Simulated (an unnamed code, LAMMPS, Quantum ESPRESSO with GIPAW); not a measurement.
# Melt-quench, DFT and GIPAW on a model gallosilicate glass, part 2 of 3

LAMMPS, the unnamed code and Quantum ESPRESSO with GIPAW; PBE.

So far: Making the glass; DFT relaxation.

### 2. DFT relaxation (continued)

Level of this step: DFT, PBE, plane waves, PAW, scalar-relativistic, relaxation; PAW set soft_1 (unnamed code).

Relaxation path (22 of 49):

```tsv
step	energy less that of the first step (eV)	largest force component (eV/Å)	pressure (GPa)	volume (Å³)
1	0.0000	3.1635	8.45	521.28
3	-3.8565	0.7627	0.76	544.87
6	-4.4714	0.2273	-0.02	561.92
8	-4.5984	0.1862	-0.05	566.98
10	-4.6305	0.1014	0.03	568.30
12	-4.6414	0.0697	-0.04	568.82
15*	-4.8584	0.0273	0.55	568.08
17	-4.9288	0.1705	-0.13	585.19
19	-5.0129	0.1242	-0.16	585.57
22	-5.1603	0.1890	-0.02	580.45
24	-5.1880	0.2119	-0.07	580.20
26	-5.2229	0.1414	0.00	579.56
28	-5.2309	0.0879	-0.02	579.70
31	-5.2346	0.0487	0.01	581.53
33*	-5.3713	0.0379	0.26	581.56
35	-5.3997	0.0490	0.01	585.14
38	-5.4086	0.0600	-0.01	585.48
40	-5.4144	0.0781	-0.02	585.15
42	-5.4276	0.1322	-0.11	583.90
44	-5.4389	0.1008	0.02	582.33
47	-5.4428	0.0242	0.01	582.46
49*	-5.4586	0.0275	0.06	582.16
```

Relaxation steps marked * repeat the geometry before them on a plane-wave basis chosen anew for their cell, so energy and pressure can jump there. Other such steps can lie between the rows shown. Relaxation steps 9, 24, 29, 34, 37, 43, 46 were tried and not accepted.

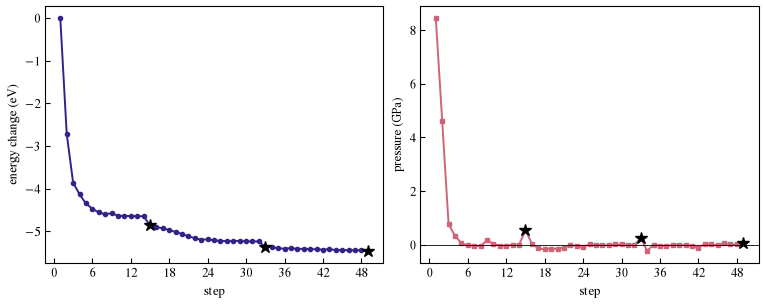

Energy and pressure along the relaxation. Stars mark steps on a basis chosen anew.

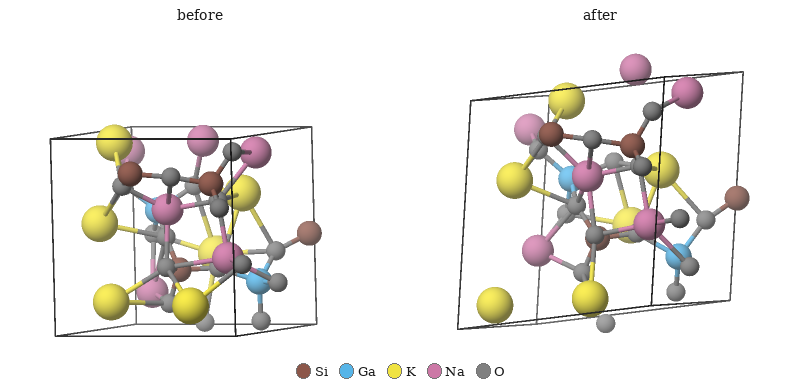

Before and after, at one scale. Bonds to atoms that aren't drawn are left out.

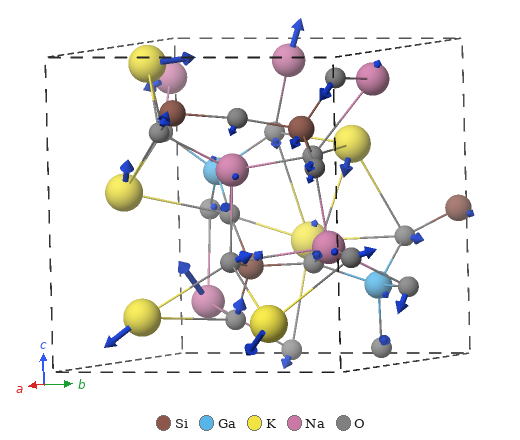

Displacements in the relaxation, scaled, measured against the changing cell; the longest in the cell stands for 1.89 Å.

```tsv
cell as run	before	after	change
a (Å)	8.048	7.363	-8.5 %
b (Å)	8.048	8.638	+7.3 %
c (Å)	8.048	9.393	+16.7 %
α (°)	90.00	77.87	-13.5 %
β (°)	90.00	86.83	-3.5 %
γ (°)	90.00	92.72	+3.0 %
volume (Å³/atom)	14.89	16.63	+11.7 %
```

The atoms that moved most (Å, as changes of fractional coordinates times the final cell):

```tsv
atom	dx	dy	dz	length
Na18	1.364	-0.294	1.274	1.890
K12	-0.768	-1.037	-0.910	1.579
K10	-1.121	0.906	0.103	1.445
K8	0.446	-0.884	-0.739	1.235
Na17	-0.221	0.277	1.083	1.140
K9	0.487	0.347	0.822	1.017
O27	-0.148	-0.563	-0.644	0.868
Na16	-0.120	-0.755	-0.301	0.822
```

Final coordinates:

```xyz
35
Lattice="7.3563 -0.2041 0.2410 -0.2041 8.5830 0.9539 0.2410 0.9539 9.3417" Properties=species:S:1:pos:R:3 pbc="T T T"
Si    6.0028    7.2029    7.6483
Si    7.2907    4.1733    8.1914
Si    0.0688    9.1362    5.1424
Si    3.7019    4.5003    3.7303
Ga    2.0288    2.6437    6.0505
Ga    2.0763    7.3637    2.8810
K     2.0584    6.6773    6.4178
K     6.1725    0.9561    1.1500
K     5.1903    1.5377    6.1783
K     3.2987    3.0927    9.3074
K     0.2471    4.4395    4.0539
K     5.9590    5.1160    1.4007
Na    4.9787    4.7114    6.3413
Na    3.6086    8.6281    9.6565
Na    4.8087    7.3235    4.3703
Na    0.8365    0.3160    7.9885
Na    2.0457    5.6426   10.5058
Na    3.1118    1.5529    3.1865
O     3.4703    3.6958    2.3211
O     7.1677    8.1516    6.8618
O     3.4329    3.4706    5.0533
O     0.4321    3.2911    0.0507
O     1.0772    1.9531    4.5707
O     2.6729    1.4928    7.2714
O     1.1926    6.8028    1.3842
O     6.9007    5.8166    7.9502
O     5.7109    7.9943    9.0339
O     1.1284    8.1936    4.3178
O     2.6063    5.7643    3.8740
O     5.2139    5.0685    3.9512
O     6.0238    9.2456    4.6742
O     0.9960    4.1022    6.6803
O     4.7012    6.9061    6.7467
O     5.9029    3.3405    8.0330
O     3.4959    8.4892    2.5606
```

### 3. Field gradients

Quadrupolar couplings follow from the ground-state density, with its shape near the nuclei restored by PAW, so they come from a single point.

This step: DFT, PBE, plane waves, PAW, scalar-relativistic, field gradients; PAW set soft_1, on the relaxed atoms.

File input.yaml:

```yaml
crystal:
  lattice:
    - [7.35634592, -0.20412968, 0.24098849]
    - [-0.20412968, 8.58304236, 0.95389058]
    - [0.24098849, 0.95389058, 9.34166017]
  atoms:
    - { symbol: Si, position: [0.81408101, 0.77874642, 0.71821294] }
    - { symbol: Si, position: [0.97621596, 0.41955005, 0.80884468] }
[... 27 atom lines left out ...]
    - { symbol: O, position: [0.71319898, 0.5689767, 0.34646366] }
    - { symbol: O, position: [0.83600236, 1.05584347, 0.37097658] }
    - { symbol: O, position: [0.12471403, 0.40640485, 0.67038948] }
    - { symbol: O, position: [0.63926113, 0.74989897, 0.6291512] }
    - { symbol: O, position: [0.78481022, 0.31815326, 0.80717333] }
    - { symbol: O, position: [0.49722678, 0.98300642, 0.16089836] }
  symmetry: { detect: false }
kpoints:
  mp_grid: { grid: [2, 2, 2] }
scf:
  occupations: { method: fixed }
hamiltonian:
  xc: pbe
  pseudopotentials: { kind: paw, frozen_core: stored, paw: { folder: soft_1 } }
output:
  forces: true
  stress: true
  efg:
    quadrupole_moments_barn: { Ga: 0.107, K: 0.0603, Na: 0.104, O: -0.02558 }
  write_density: true
  write_potential: true
  elf: true
  volumetric_format: npy
```

Launch:

```
$ dft run input.yaml --threads 4 --pin off --max-ram 14336MiB --backend cpu --events-out ev --progress --plain --runs-dir out
```

Numbers of over 12 decimals in the logs are rounded to 6 here.

Output:

```text
[... set-up, SCF cycles and energies left out ...]
--- PAW observables at the nuclei: V_zz in 10²¹ V/m², potentials from the cell's mean, atoms counted from 1 ---
  atom   1  Si V_zz =    -3.907014   η = 0.7023   by run symmetry: not_imposed
            electrostatic potential = -1355.282762 V   contact ρ = none
  atom   2  Si V_zz =    +3.746418   η = 0.9714   by run symmetry: not_imposed
            electrostatic potential = -1355.390467 V   contact ρ = none
  atom   3  Si V_zz =    -3.301733   η = 0.6525   by run symmetry: not_imposed
            electrostatic potential = -1355.292684 V   contact ρ = none
  atom   4  Si V_zz =    -2.742452   η = 0.6798   by run symmetry: not_imposed
            electrostatic potential = -1355.634244 V   contact ρ = none
  atom   5  Ga V_zz =    -7.693142   η = 0.4221   by run symmetry: not_imposed   C_q = -19.9041 MHz
            electrostatic potential = -4127.467682 V   contact ρ = none
  atom   6  Ga V_zz =    -8.561541   η = 0.8509   by run symmetry: not_imposed   C_q = -22.1508 MHz
            electrostatic potential = -4127.981627 V   contact ρ = none
  atom   7  K  V_zz =    -1.887746   η = 0.4736   by run symmetry: not_imposed   C_q = -2.7524 MHz
            electrostatic potential = -2063.867041 V   contact ρ = none
  atom   8  K  V_zz =    +4.420372   η = 0.7552   by run symmetry: not_imposed   C_q = +6.4451 MHz
            electrostatic potential = -2063.816157 V   contact ρ = none
  atom   9  K  V_zz =    -2.103484   η = 0.7231   by run symmetry: not_imposed   C_q = -3.0670 MHz
            electrostatic potential = -2064.024234 V   contact ρ = none
  atom  10  K  V_zz =    +2.141847   η = 0.9362   by run symmetry: not_imposed   C_q = +3.1229 MHz
            electrostatic potential = -2063.624934 V   contact ρ = none
  atom  11  K  V_zz =    +3.734723   η = 0.9764   by run symmetry: not_imposed   C_q = +5.4454 MHz
            electrostatic potential = -2063.594606 V   contact ρ = none
  atom  12  K  V_zz =    -3.447115   η = 0.4172   by run symmetry: not_imposed   C_q = -5.0261 MHz
            electrostatic potential = -2063.930264 V   contact ρ = none
  atom  13  Na V_zz =    +2.244068   η = 0.1400   by run symmetry: not_imposed   C_q = +5.6432 MHz
            electrostatic potential = -977.013878 V   contact ρ = none
  atom  14  Na V_zz =    +1.847717   η = 0.5456   by run symmetry: not_imposed   C_q = +4.6465 MHz
            electrostatic potential = -977.081341 V   contact ρ = none
  atom  15  Na V_zz =    +1.944490   η = 0.7562   by run symmetry: not_imposed   C_q = +4.8898 MHz
            electrostatic potential = -977.503873 V   contact ρ = none
  atom  16  Na V_zz =    +2.861729   η = 0.2809   by run symmetry: not_imposed   C_q = +7.1964 MHz
            electrostatic potential = -977.123506 V   contact ρ = none
  atom  17  Na V_zz =    +3.477133   η = 0.1627   by run symmetry: not_imposed   C_q = +8.7440 MHz
            electrostatic potential = -976.993488 V   contact ρ = none
  atom  18  Na V_zz =    +2.057527   η = 0.7012   by run symmetry: not_imposed   C_q = +5.1741 MHz
            electrostatic potential = -976.870556 V   contact ρ = none
  atom  19  O  V_zz =    +4.751741   η = 0.2022   by run symmetry: not_imposed   C_q = -2.9391 MHz
            electrostatic potential = -620.105568 V   contact ρ = none
  atom  20  O  V_zz =    +8.496854   η = 0.3088   by run symmetry: not_imposed   C_q = -5.2555 MHz
            electrostatic potential = -618.815413 V   contact ρ = none
  atom  21  O  V_zz =    +8.302535   η = 0.1593   by run symmetry: not_imposed   C_q = -5.1353 MHz
            electrostatic potential = -619.198938 V   contact ρ = none
  atom  22  O  V_zz =    +4.758760   η = 0.0485   by run symmetry: not_imposed   C_q = -2.9434 MHz
            electrostatic potential = -620.129545 V   contact ρ = none
  atom  23  O  V_zz =    +8.134154   η = 0.3240   by run symmetry: not_imposed   C_q = -5.0312 MHz
            electrostatic potential = -619.204216 V   contact ρ = none
  atom  24  O  V_zz =    +8.689572   η = 0.0570   by run symmetry: not_imposed   C_q = -5.3747 MHz
            electrostatic potential = -620.199744 V   contact ρ = none
  atom  25  O  V_zz =    +6.945644   η = 0.2343   by run symmetry: not_imposed   C_q = -4.2960 MHz
[...]
atom  26  O  V_zz =    +9.511691   η = 0.0618   by run symmetry: not_imposed   C_q = -5.8832 MHz
[...]
atom  27  O  V_zz =    +4.769043   η = 0.1247   by run symmetry: not_imposed   C_q = -2.9498 MHz
[...]
atom  28  O  V_zz =    +8.913210   η = 0.0915   by run symmetry: not_imposed   C_q = -5.5130 MHz
            electrostatic potential = -619.338475 V   contact ρ = none
  atom  29  O  V_zz =    +7.976004   η = 0.2307   by run symmetry: not_imposed   C_q = -4.9333 MHz
            electrostatic potential = -619.456277 V   contact ρ = none
  atom  30  O  V_zz =    +4.708131   η = 0.2041   by run symmetry: not_imposed   C_q = -2.9121 MHz
            electrostatic potential = -620.349923 V   contact ρ = none
  atom  31  O  V_zz =    +4.713856   η = 0.1107   by run symmetry: not_imposed   C_q = -2.9156 MHz
            electrostatic potential = -620.418223 V   contact ρ = none
  atom  32  O  V_zz =    +8.391134   η = 0.3339   by run symmetry: not_imposed   C_q = -5.1901 MHz
            electrostatic potential = -619.146433 V   contact ρ = none
  atom  33  O  V_zz =    +4.567943   η = 0.3046   by run symmetry: not_imposed   C_q = -2.8254 MHz
            electrostatic potential = -620.106178 V   contact ρ = none
  atom  34  O  V_zz =    +4.530384   η = 0.1281   by run symmetry: not_imposed   C_q = -2.8021 MHz
            electrostatic potential = -620.203812 V   contact ρ = none
  atom  35  O  V_zz =    +6.812057   η = 0.1025   by run symmetry: not_imposed   C_q = -4.2134 MHz
            electrostatic potential = -620.473718 V   contact ρ = none
--- Band table (eV; the first three rows and the last of 8) ---
[...]
```

It took 30 s on 4 threads of Arm Neoverse V1, shared host; peak memory 2.2 GiB.

The largest coupling is 22.2 MHz, on Ga6 (Ga[4]).

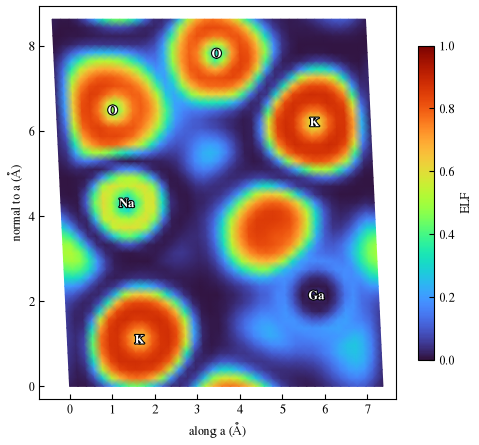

ELF in the ab plane at fractional z = 0.611, with atoms of Ga and K and Na and O within 0.2 Å of it. It is the smooth field of the valence electrons, not physical close to the nuclei. The map starts off the cell's origin, so that atoms lie inside it.

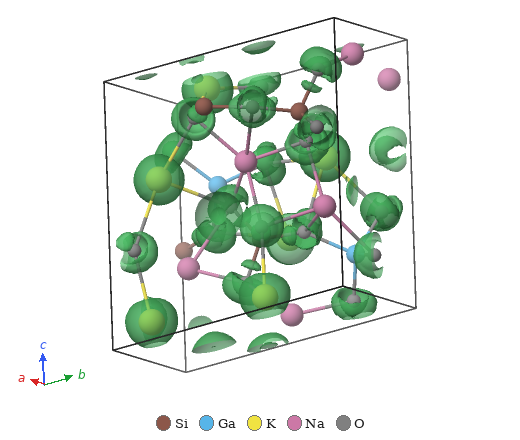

Surface of ELF = 0.81. Bonds to atoms that aren't drawn are left out.

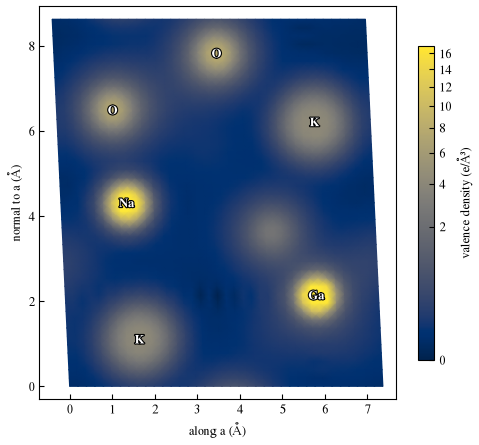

Valence density in the ab plane at fractional z = 0.611, with atoms of Ga and K and Na and O within 0.2 Å of it. It is the smooth field of the valence electrons, not physical close to the nuclei. The map starts off the cell's origin, so that atoms lie inside it. The colour scale is stretched toward low values.

### 4. Ground state in pw.x

The magnetic response is built on the occupied wave functions of its own program, converged tightly since errors pass straight into the currents. One k-point at (¼, ¼, ¼) stands for the zone, which converges faster than Γ at the same cost.

A patched development version of Quantum ESPRESSO. The PAW files were made with ld1.x from the pslibrary 1.0.0 recipes, with GIPAW reconstruction switched on.

File scf.in:

```
&control
  calculation = 'scf'
  prefix = 'x'
  outdir = './tmp/'
  pseudo_dir = './'
/
&system
  ibrav = 0
  nat = 35
  ntyp = 5
  ecutwfc = 70
  ecutrho = 420
  nbnd = 126
  nosym = .true.
/
&electrons
  conv_thr = 1.0d-09
  mixing_beta = 0.7
  electron_maxstep = 100
/
ATOMIC_SPECIES
  Si 28.085 Si.pbe-n-kjpaw_psl.1.0.0-gipaw.UPF
  Ga 69.723 Ga.pbe-dn-kjpaw_psl.1.0.0-gipaw.UPF
  K 39.098 K.pbe-spn-kjpaw_psl.1.0.0-gipaw.UPF
  Na 22.990 Na.pbe-spn-kjpaw_psl.1.0.0-gipaw.UPF
  O 15.999 O.pbe-n-kjpaw_psl.1.0.0-gipaw.UPF
CELL_PARAMETERS angstrom
  7.35634592 -0.20412968 0.24098849
  -0.20412968 8.58304236 0.95389058
  0.24098849 0.95389058 9.34166017
ATOMIC_POSITIONS crystal
  Si 0.81408101 0.77874642 0.71821294
  Si 0.97621596 0.41955005 0.80884468
  Si 0.02290742 1.01539780 0.44620802
  Si 0.50608718 0.49909649 0.33529528
  Ga 0.26243853 0.24581000 0.61582084
  Ga 0.29855104 0.84116155 0.21481343
  K 0.27984359 0.71721217 0.60655625
  K 0.83952268 0.12146143 0.08904805
  K 0.68837168 0.12542141 0.63080870
  K 0.42434653 0.26390342 0.95843436
  K 0.03417637 0.47531787 0.38454291
  K 0.82474629 0.60827431 0.06655363
  Na 0.67057047 0.49698721 0.61077507
  Na 0.48550479 0.91367005 0.92788505
  Na 0.66467909 0.82837513 0.36609528
  Na 0.08400774 -0.05662039 0.85876354
  Na 0.25842635 0.54550484 1.06225350
  Na 0.41704087 0.15590622 0.31442455
  O 0.47707817 0.42046492 0.19323001
  O 0.97924226 0.90445646 0.61692306
  O 0.46053867 0.36060238 0.49223824
  O 0.07072017 0.38914542 -0.03613256
  O 0.13607493 0.17883182 0.46751398
  O 0.34116713 0.09761284 0.75961837
  O 0.18197625 0.78993775 0.06282384
  O 0.93008308 0.61486396 0.76427052
  O 0.77184916 0.85420053 0.85991640
  O 0.16693926 0.91812328 0.36415274
  O 0.36098181 0.64240899 0.33979370
  O 0.71319898 0.56897670 0.34646366
  O 0.83600236 1.05584347 0.37097658
  O 0.12471403 0.40640485 0.67038948
  O 0.63926113 0.74989897 0.62915120
  O 0.78481022 0.31815326 0.80717333
  O 0.49722678 0.98300642 0.16089836
K_POINTS crystal
  1
  0.25 0.25 0.25 1
```

Launch:

```
$ mpirun -np 4 pw.x -in scf.in > scf.out
```

Output:

```text
[...]
as large as its charge; the limit is 4.5
     Functions over the limit replaced by smooth ones with the moment of the charge, as mend_augmentation asks: 1
     This moves results (see INPUT_PW). Waves and levels in the save fit builds from 8.0dev_s219 on

     bravais-lattice index     =            0
     lattice parameter (alat)  =      13.9143  a.u.
     unit-cell volume          =    3928.5811 (a.u.)^3
     number of atoms/cell      =           35
     number of atomic types    =            5
     number of electrons       =       252.00
     number of Kohn-Sham states=          126
     kinetic-energy cutoff     =      70.0000  Ry
     charge density cutoff     =     420.0000  Ry
     scf convergence threshold =      1.0E-09
     mixing beta               =       0.7000
     number of iterations used =            8  plain     mixing
     Exchange-correlation= SLA-PW-PBX-PBC
                           (   1   4   3   4   0   0   0)
[...]
Si                4.00    28.08500     Si( 1.00)
     Ga               13.00    69.72300     Ga( 1.00)
     K                 9.00    39.09800     K ( 1.00)
     Na                9.00    22.99000     Na( 1.00)
     O                 6.00    15.99900     O ( 1.00)

     No symmetry found
[...]
number of k points=     1
[...]
Dense  grid:   571061 G-vectors     FFT dimensions: (  96, 108, 120)

     Smooth grid:   310837 G-vectors     FFT dimensions: (  75,  90,  96)

     Check: negative core charge=   -0.000001

     Initial potential from superposition of free atoms

     starting charge     251.8411, renormalised to     252.0000
     Starting wfcs are  180 randomized atomic wfcs

     Self-consistent Calculation

     iteration #  1     ecut=    70.00 Ry     beta= 0.70
     Davidson diagonalization with overlap
     ethr =  1.00E-02,  avg # of iterations =  2.0

     total energy              =   -2780.87561042 Ry
     estimated scf accuracy    <      10.86465520 Ry

     iteration #  2     ecut=    70.00 Ry     beta= 0.70
     Davidson diagonalization with overlap
     ethr =  4.31E-03,  avg # of iterations =  6.0

     total energy              =   -2785.19365495 Ry
     estimated scf accuracy    <      14.11709082 Ry

     iteration #  3     ecut=    70.00 Ry     beta= 0.70
     Davidson diagonalization with overlap
     ethr =  4.31E-03,  avg # of iterations =  3.0

     total energy              =   -2784.74717406 Ry
     estimated scf accuracy    <       3.06321287 Ry

     iteration #  4     ecut=    70.00 Ry     beta= 0.70
     Davidson diagonalization with overlap
     ethr =  1.22E-03,  avg # of iterations =  6.0

     total energy              =   -2787.34908859 Ry
     estimated scf accuracy    <       2.13416005 Ry

     iteration #  5     ecut=    70.00 Ry     beta= 0.70
     Davidson diagonalization with overlap
     ethr =  8.47E-04,  avg # of iterations =  2.0

     total energy              =   -2786.83672193 Ry
     estimated scf accuracy    <       0.94618964 Ry

     iteration #  6     ecut=    70.00 Ry     beta= 0.70
     Davidson diagonalization with overlap
     ethr =  3.75E-04,  avg # of iterations = 11.0

     total energy              =   -2787.29331910 Ry
     estimated scf accuracy    <       1.09808936 Ry

[...]
c_bands:  1 eigenvalues not converged
[...]
total energy              =   -2787.54410511 Ry
[...]
iteration # 56     ecut=    70.00 Ry     beta= 0.70
     Davidson diagonalization with overlap
     ethr =  2.52E-12,  avg # of iterations = 18.0

     total energy              =   -2787.54410512 Ry
     estimated scf accuracy    <       0.00000003 Ry

     iteration # 57     ecut=    70.00 Ry     beta= 0.70
     Davidson diagonalization with overlap
     ethr =  2.52E-12,  avg # of iterations =  6.0

     total energy              =   -2787.54410512 Ry
     estimated scf accuracy    <       0.00000001 Ry

     iteration # 58     ecut=    70.00 Ry     beta= 0.70
     Davidson diagonalization with overlap
     ethr =  2.52E-12,  avg # of iterations =  5.0

     End of self-consistent calculation
     [one-electron energies left out]

!    total energy              =   -2787.54410512 Ry
     total all-electron energy =    -21832.796895 Ry
     estimated scf accuracy    <          4.1E-10 Ry

     The total energy is the sum of the following terms:
     one-electron contribution =   -1212.03433069 Ry
     hartree contribution      =     748.09060904 Ry
     xc contribution           =    -387.20500487 Ry
     ewald contribution        =    -983.29117192 Ry
     one-center paw contrib.   =    -953.10420667 Ry

     convergence has been achieved in  58 iterations
[...]
JOB DONE.
```

(Continued in part 3 of 3.)

[Banner, clock, file and message-heading lines were taken out of the pw.x and gipaw.x logs.]

[Logs are printed without paths, hosts, clocks, repeated set-up lines and the standing remarks that a program may print on its own settings, such as how far it seeks lower states.]

[Hosts, paths, dates, database ids (printed as entryN), source tags and the programs' standing remarks are cut or masked in the printed files.]

[Where a shifted k mesh is named, it is that of the shielding runs; field gradients and relaxations by the unnamed code can have run on the unshifted mesh.]

[This study's Quantum ESPRESSO runs used a patched development version (8.0dev).]
